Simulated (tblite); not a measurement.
**Geometry relaxation of C₇H₆ClOP**

The run: geometry relaxation of C₇H₆ClOP, SMILES CC(=O)c1pcccc1Cl. Method and program: GFN2-xTB geometry optimisation, gas phase (tblite 0.8.0).

It belongs to a series of runs on one base structure; here: H replaced by Cl.

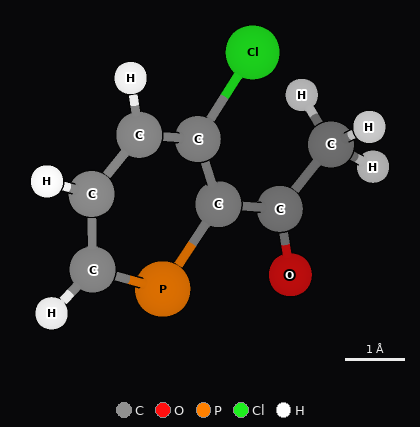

Figure 1. The input geometry (ball-and-stick view, seen at a tilt). Bond lengths as drawn: C–C 1.35 to 1.46 Å, C–Cl 1.78 Å, C–H 1.09 to 1.14 Å, C–O 1.28 Å and C–P 1.75 to 1.76 Å.

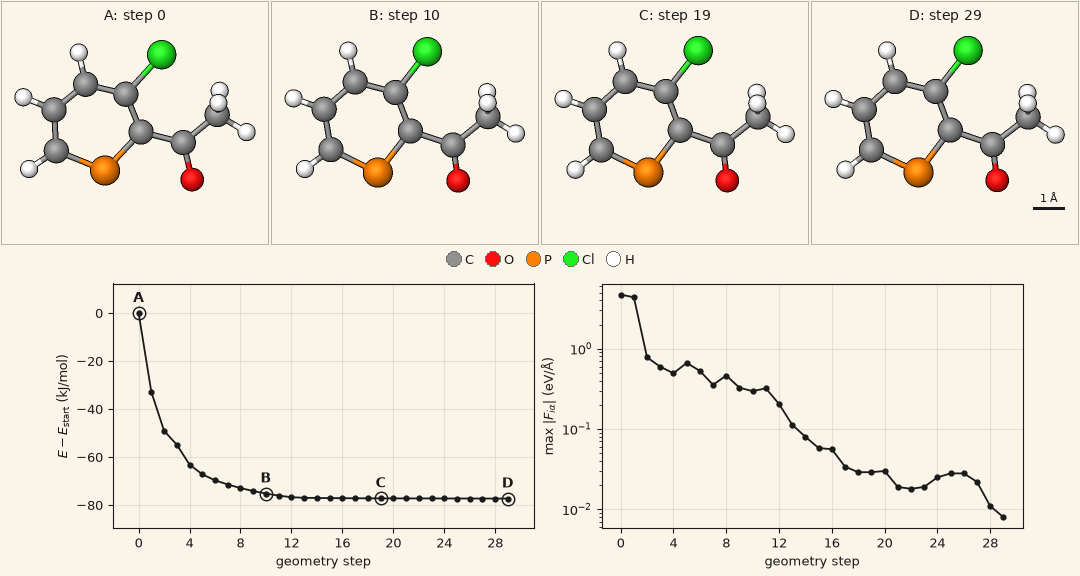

Figure 2. Frames of the relaxation (ball-and-stick view, seen at a tilt) above the curves, on which the letters mark them (steps are counted from 0).

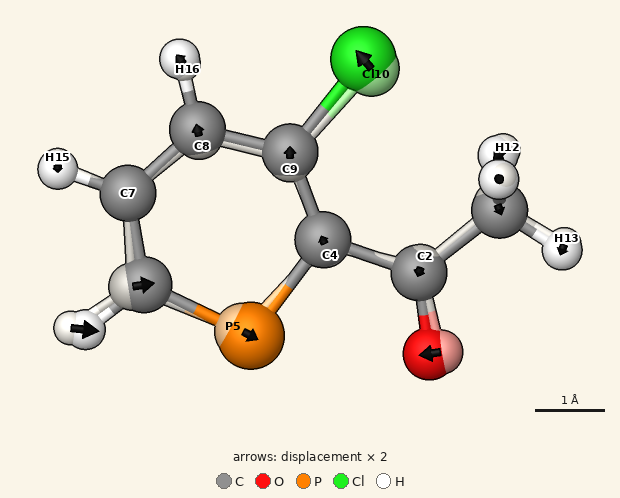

Figure 3. Start (faint) and end (solid) with the displacements as black arrows, magnified 2 times (ball-and-stick view, seen at a tilt). The two geometries are laid on each other by the best rigid fit. After 29 geometry steps the energy has fallen by 77.3 kJ/mol. The largest force component goes from 4.7 to 0.008 eV/Å. H14 moves most after the best rigid fit: 0.21 Å. Largest moves by element: H 0.21 Å, Cl 0.18 Å, C 0.17 Å, O 0.17 Å, P 0.13 Å. Among the contacts that change: C2–O3 1.284 → 1.216 Å, C1–H13 1.141 → 1.088 Å, C2–C4 1.440 → 1.484 Å, C9–Cl10 1.779 → 1.740 Å. Among the angles that change: C2–C4–P5 118.2° → 107.0°, P5–C6–C7 115.7° → 125.8°, C4–P5–C6 110.0° → 100.4°. (Atoms are counted from 1 in the order of the input.)

These pictures come from the run below.

**Input file**
```
{"job": {"kind": "relax", "xc": "GFN2-xTB", "basis": "xTB"}, "charge": 0, "multiplicity": 1}
C     -2.724600     0.269400    -0.391100
C     -1.693300    -0.733400    -0.135800
O     -2.088000    -1.948800    -0.015500
C     -0.284300    -0.470800     0.008100
P      0.785900    -1.830900     0.336300
C      2.436000    -1.275400     0.461600
C      2.624300     0.082400     0.305500
C      1.659800     1.000400     0.071000
C      0.319600     0.755700    -0.069500
Cl    -0.744800     2.147000    -0.381600
H     -2.588400     0.714200    -1.397500
H     -2.878700     1.012500     0.412100
H     -3.737300    -0.253100    -0.443700
H      3.274800    -1.940300     0.653300
H      3.660600     0.437100     0.396300
H      1.970800     2.043000    -0.018200
```

The first line tells a small driver script what to run in tblite; the rest is the geometry in Å.

Run as:
```bash
OMP_NUM_THREADS=1 python <driver script> task.json out
```

**The program's output**
```
step      E/eV     max force
  0    -792.30774    4.997
  1    -792.64851    4.489
  2    -792.81595    0.841
  3    -792.87609    0.666
  4    -792.96179    0.513
  5    -793.00372    0.689
  6    -793.02967    0.549
  7    -793.04786    0.362
  8    -793.06311    0.472
  9    -793.07599    0.355
 10    -793.08669    0.415
 11    -793.09592    0.417
 12    -793.10250    0.257
 13    -793.10513    0.115
 14    -793.10597    0.082
 15    -793.10643    0.062
 16    -793.10686    0.059
 17    -793.10719    0.037
 18    -793.10741    0.032
 19    -793.10757    0.033
 20    -793.10770    0.033
 21    -793.10781    0.024
 22    -793.10790    0.020
 23    -793.10799    0.023
 24    -793.10810    0.030
 25    -793.10821    0.030
 26    -793.10831    0.029
 27    -793.10837    0.023
 28    -793.10841    0.014
 29    -793.10844    0.010
```

**Trajectory as extended XYZ (Å, eV, eV/Å), 7 of the 30 frames kept, from step=0 to step=29**
```
16
Properties=species:S:1:pos:R:3:forces:R:3 step=0 energy=-792.30774
C    -2.7246    0.2694   -0.3911   -2.4890   0.2980  -0.5700
C    -1.6933   -0.7334   -0.1358   -1.4730  -4.7150   0.7560
O    -2.0880   -1.9488   -0.0155    1.5120   3.1250  -0.3020
C    -0.2843   -0.4708    0.0081    1.2130   0.1410   0.1300
P     0.7859   -1.8309    0.3363   -0.4750  -2.3060   0.2160
C     2.4360   -1.2754    0.4616   -1.1280   0.7660  -0.2440
C     2.6243    0.0824    0.3055    2.3060  -0.8090   0.4340
C     1.6598    1.0004    0.0710   -0.2530   2.0210  -0.2910
C     0.3196    0.7557   -0.0695   -1.1030   1.2630  -0.3210
Cl   -0.7448    2.1470   -0.3816    1.2120   0.1910   0.1250
H    -2.5884    0.7142   -1.3975   -0.0100   0.0820   0.7330
H    -2.8787    1.0125    0.4121    0.4890  -0.1970  -0.5610
H    -3.7373   -0.2531   -0.4437    1.1800   0.2280   0.0330
H     3.2748   -1.9403    0.6533   -0.5030   0.0970  -0.0710
H     3.6606    0.4371    0.3963   -0.3910   0.0670  -0.0830
H     1.9708    2.0430   -0.0182   -0.0870  -0.2520   0.0150
16
Properties=species:S:1:pos:R:3:forces:R:3 step=5 energy=-793.00372
C    -2.7724    0.2371   -0.3995    0.1000  -0.1560   0.0240
C    -1.7084   -0.8039   -0.1104    0.2670   0.0250  -0.0910
O    -2.0321   -1.9688   -0.0071    0.2030  -0.1260   0.0960
C    -0.2441   -0.4830    0.0215   -0.2060   0.1360   0.0160
P     0.7381   -1.9462    0.3406   -0.1360   0.6650  -0.1160
C     2.3409   -1.2510    0.4465   -0.1340   0.2280  -0.0440
C     2.6394    0.0962    0.3098    0.1340  -0.1910   0.0360
C     1.6748    1.0537    0.0647    0.0240   0.2260  -0.0250
C     0.3182    0.7880   -0.0749    0.0270  -0.2720   0.0650
Cl   -0.6437    2.2056   -0.3769    0.1550   0.0500   0.0070
H    -2.5915    0.7347   -1.3507    0.0650  -0.0940   0.0030
H    -2.8337    1.0049    0.3684    0.1060  -0.1050   0.0750
H    -3.7332   -0.2767   -0.4515    0.0910  -0.0400   0.0080
H     3.1796   -1.9154    0.6387   -0.2910  -0.0500  -0.0300
H     3.6746    0.4487    0.3944   -0.4120  -0.2890  -0.0100
H     1.9861    2.0850   -0.0225    0.0050  -0.0070  -0.0130
16
Properties=species:S:1:pos:R:3:forces:R:3 step=10 energy=-793.08669
C    -2.7555    0.2037   -0.3982    0.0090  -0.0230  -0.0020
C    -1.6923   -0.8185   -0.1173    0.0590  -0.0070   0.0790
O    -1.9629   -1.9972    0.0140    0.0540   0.1530  -0.0320
C    -0.2615   -0.4392    0.0214    0.0490   0.0060  -0.0460
P     0.6895   -1.8921    0.3247   -0.0600  -0.2030   0.0280
C     2.2876   -1.2272    0.4377   -0.0670  -0.1480   0.0140
C     2.6199    0.0998    0.3072    0.0630  -0.0360   0.0220
C     1.6816    1.0777    0.0638   -0.0320   0.0420   0.0030
C     0.3279    0.8114   -0.0703   -0.0610   0.1310  -0.0300
Cl   -0.5942    2.2373   -0.3762   -0.2820   0.2960  -0.0710
H    -2.5724    0.7117   -1.3411    0.0700  -0.0460  -0.0750
H    -2.7923    0.9656    0.3769    0.0450  -0.0710   0.0800
H    -3.7144   -0.3009   -0.4495   -0.0960  -0.0780   0.0090
H     3.0864   -1.9287    0.6284    0.0090  -0.0940   0.0100
H     3.6502    0.4014    0.3976    0.1660   0.0120   0.0160
H     1.9947    2.1041   -0.0281    0.0730   0.0670  -0.0060
16
Properties=species:S:1:pos:R:3:forces:R:3 step=14 energy=-793.10597
C    -2.7526    0.1941   -0.3990   -0.0150  -0.0160   0.0100
C    -1.6820   -0.8131   -0.1149    0.0140   0.0180  -0.0170
O    -1.9382   -1.9938    0.0179    0.0010   0.0030   0.0040
C    -0.2579   -0.4185    0.0153    0.0260   0.0080   0.0040
P     0.6704   -1.8900    0.3227    0.0280   0.0180   0.0020
C     2.2725   -1.2344    0.4375    0.0130  -0.0090   0.0050
C     2.6157    0.0946    0.3085   -0.0360   0.0060   0.0000
C     1.6815    1.0867    0.0646   -0.0020   0.0090  -0.0070
C     0.3211    0.8400   -0.0740    0.0260   0.0180  -0.0190
Cl   -0.6174    2.2745   -0.3838    0.0010  -0.0130   0.0070
H    -2.5575    0.6937   -1.3464   -0.0190  -0.0040   0.0390
H    -2.7768    0.9419    0.3910   -0.0270   0.0080  -0.0280
H    -3.7128   -0.3146   -0.4466    0.0010  -0.0150  -0.0060
H     3.0634   -1.9481    0.6275    0.0010  -0.0030   0.0010
H     3.6565    0.3841    0.4004   -0.0800  -0.0140  -0.0090
H     2.0066    2.1118   -0.0297    0.0690  -0.0130   0.0160
16
Properties=species:S:1:pos:R:3:forces:R:3 step=19 energy=-793.10757
C    -2.7545    0.1912   -0.3973   -0.0040   0.0050  -0.0020
C    -1.6787   -0.8106   -0.1154    0.0020   0.0090   0.0070
O    -1.9334   -1.9917    0.0186    0.0130  -0.0010   0.0010
C    -0.2541   -0.4143    0.0137   -0.0120  -0.0060  -0.0070
P     0.6703   -1.8889    0.3227   -0.0210   0.0070  -0.0050
C     2.2721   -1.2370    0.4383   -0.0110   0.0030  -0.0030
C     2.6090    0.0928    0.3086    0.0290  -0.0150   0.0000
C     1.6820    1.0898    0.0631    0.0110  -0.0030  -0.0010
C     0.3221    0.8460   -0.0780    0.0080  -0.0240   0.0080
Cl   -0.6200    2.2760   -0.3834   -0.0060   0.0180  -0.0050
H    -2.5606    0.6926   -1.3426   -0.0150   0.0070  -0.0140
H    -2.7826    0.9421    0.3887   -0.0260   0.0030   0.0080
H    -3.7128   -0.3210   -0.4470    0.0080  -0.0180   0.0040
H     3.0635   -1.9503    0.6280    0.0010   0.0140   0.0020
H     3.6474    0.3819    0.3997    0.0160   0.0060   0.0050
H     2.0227    2.1104   -0.0264    0.0070  -0.0050   0.0020
16
Properties=species:S:1:pos:R:3:forces:R:3 step=24 energy=-793.10810
C    -2.7574    0.1913   -0.3972   -0.0050  -0.0050   0.0000
C    -1.6781   -0.8072   -0.1150    0.0000   0.0010  -0.0010
O    -1.9298   -1.9893    0.0191   -0.0120   0.0140  -0.0010
C    -0.2539   -0.4123    0.0120    0.0090   0.0110   0.0030
P     0.6678   -1.8877    0.3216    0.0120  -0.0060  -0.0010
C     2.2706   -1.2374    0.4376    0.0110  -0.0040   0.0000
C     2.6119    0.0908    0.3079   -0.0110   0.0150   0.0000
C     1.6856    1.0886    0.0624   -0.0040   0.0050   0.0000
C     0.3253    0.8464   -0.0785   -0.0070   0.0250  -0.0060
Cl   -0.6194    2.2777   -0.3837    0.0240  -0.0170   0.0050
H    -2.5677    0.6937   -1.3433   -0.0090  -0.0010   0.0040
H    -2.7941    0.9424    0.3888   -0.0060  -0.0070  -0.0020
H    -3.7109   -0.3294   -0.4464   -0.0100  -0.0100  -0.0040
H     3.0631   -1.9481    0.6291   -0.0010  -0.0230   0.0040
H     3.6496    0.3816    0.4011    0.0190  -0.0130   0.0030
H     2.0299    2.1077   -0.0246   -0.0080   0.0140  -0.0060
16
Properties=species:S:1:pos:R:3:forces:R:3 step=29 energy=-793.10844
C    -2.7614    0.1901   -0.3974   -0.0020   0.0010  -0.0010
C    -1.6773   -0.8033   -0.1151   -0.0030  -0.0030  -0.0010
O    -1.9292   -1.9853    0.0199    0.0030  -0.0060   0.0040
C    -0.2524   -0.4091    0.0115   -0.0020  -0.0010  -0.0010
P     0.6682   -1.8859    0.3201    0.0010   0.0030  -0.0020
C     2.2717   -1.2375    0.4372    0.0000   0.0000   0.0040
C     2.6144    0.0909    0.3082    0.0040  -0.0040   0.0040
C     1.6889    1.0898    0.0621    0.0070   0.0000   0.0010
C     0.3282    0.8490   -0.0791    0.0080  -0.0050   0.0020
Cl   -0.6152    2.2787   -0.3836   -0.0070   0.0060  -0.0020
H    -2.5755    0.6942   -1.3432   -0.0040   0.0030   0.0000
H    -2.8041    0.9402    0.3890   -0.0010  -0.0010   0.0010
H    -3.7113   -0.3381   -0.4470    0.0010   0.0030  -0.0040
H     3.0612   -1.9517    0.6306    0.0000   0.0000  -0.0030
H     3.6537    0.3773    0.4028   -0.0060   0.0010  -0.0010
H     2.0325    2.1095   -0.0251   -0.0010   0.0010  -0.0030
```

**Results in brief**

- outcome: converged
- total energy: −793.1084 eV
- hardware: 1 CPU thread, shared host
- peak memory: 0.18 GiB

Cost: the GFN2-xTB geometry optimisation behind this (16 atoms in its input) took 0.3 s (wall time) on one thread of Arm Neoverse V1. The machine was shared with other jobs, which can slow a run.
